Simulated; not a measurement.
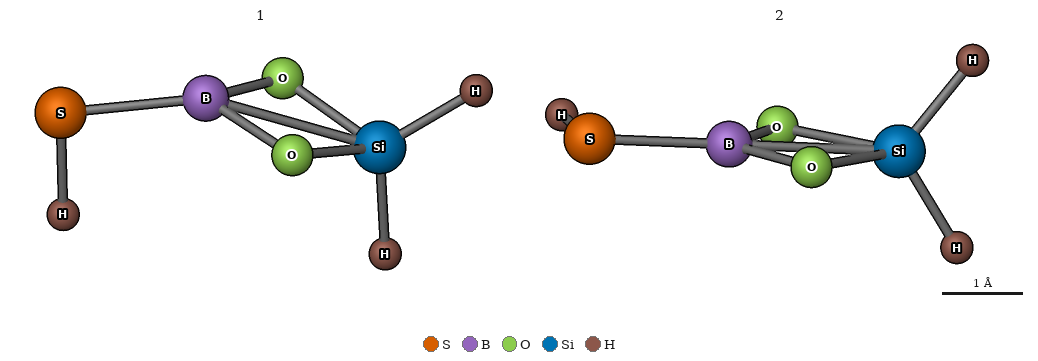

Two geometries of BSiH3SO2, drawn at one scale. One is the start of a relaxation, the other its converged end. Style: ball-and-stick. Shown from a free direction.

Method: RKS PBE-D4/STO-3G. (no spin polarisation; force threshold 0.02 eV/Å; at most 40 steps)

> Which of the two is the end point?

Structure 2 is the relaxed one. The run prepares the start of a later molecular dynamics calculation, from a guessed geometry. The energy falls by 48.6 kcal/mol in 11 geometry steps. The largest force component goes from 7.1 to 0.0048 eV/Å. An H atom moves most after the best rigid fit: 1.31 Å. Largest moves by element: H 1.31 Å, O 0.71 Å, B 0.58 Å, S 0.47 Å, Si 0.05 Å. Near-neighbour distances that change, for instance: O–Si 1.621 → 1.771 Å, B–Si 2.309 → 2.167 Å, O–Si 1.661 → 1.770 Å, B–O 1.505 → 1.433 Å. Bond angles that change, for instance: S–B–Si 155.5° → 179.3°, O–B–O 90.0° → 108.8°, B–Si–H 112.2° → 125.0°.

Limits of the set-up: STO-3G is a minimal basis, so the numbers are rough.

The PBE-D4/STO-3G relaxation behind this (8 atoms in its input) needed 7.5 s of wall time on one thread of AMD EPYC 9R45 (Zen 5), with a peak memory of 0.15 GiB. The host was shared, so the time is rough. The program was a development build.
